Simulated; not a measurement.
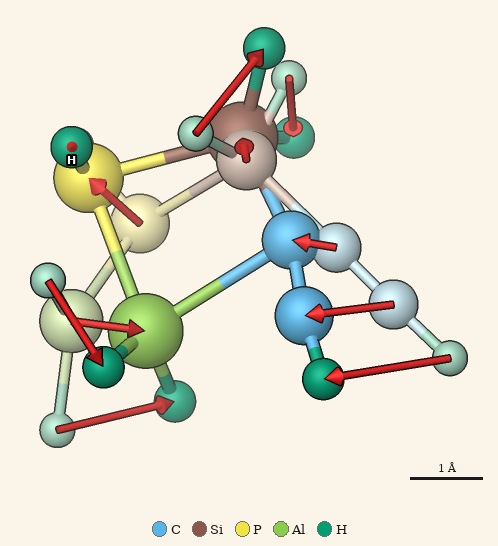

This is a relaxation of C₂H₆AlPSi (coarse preliminary run). The starting structure is drawn faded, the final one solid; red arrows show the displacements, at their true length. The two geometries are superimposed by the best rigid fit.

A ball-and-stick model, seen at a tilt.

The start comes from a force field.

Level of theory: RKS PBE-D4/def2-SVP. (force threshold 0.03 eV/Å; at most 200 steps)

> Describe the change and its energy.

The energy falls by 22.0 kcal/mol in 28 geometry steps. Largest force component: 7.2 eV/Å at the start, 0.0048 eV/Å at the end. An H atom moves most after the best rigid fit: 1.97 Å. By element the largest moves are H 1.97 Å, C 1.33 Å, P 1.19 Å, Al 1.06 Å, Si 0.57 Å. Among the contacts that change: Al–C 4.574 → 2.465 Å, Al–C 3.882 → 2.454 Å, Al–P 2.259 → 2.420 Å, H–Si 1.404 → 1.501 Å. Bond angles that change, for instance: Si–P–Al 97.4° → 83.1°, C–C–Si 178.1° → 166.2°, P–Si–H 107.5° → 116.8°. Among other motions, groups turn about P–Si by about 90°.

Cost: the run behind this (11 atoms in its input) took 39 s on 4 threads of Arm Neoverse V1. Launch command: `dft run in.yaml --threads 4 --pin off --events-out ev --progress --plain --max-ram 10444MiB`. The host was shared, so the time is rough. The program was a development build.
